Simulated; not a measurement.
# 1T-MnS₂ monolayer: how its atoms lie

1T-MnS₂ monolayer; a = 3.284 Å in the plane. Cell and atoms were relaxed with PBE with D3(BJ) dispersion.

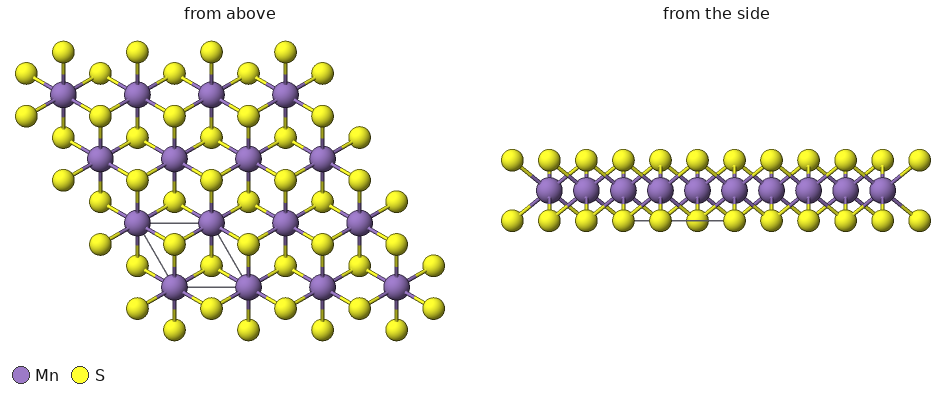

From bottom to top the planes hold S, Mn, S, and the layer measures 2.68 Å from the lowest to the highest nuclei. Around each Mn lie six S, at the corners of a regular octahedron, 2.32 Å away. Seen from above, the upper and lower neighbours of Mn show at different places, turned by about 60°, which tells the octahedron from a prism.

Cost of the run (cell relaxation, PBE-D3(BJ), spin-polarised, MnS2, 3 atoms, k-mesh 12×12×1, cutoff 420 eV): 58 s of wall time on 2 threads of Arm Neoverse V1, shared host.
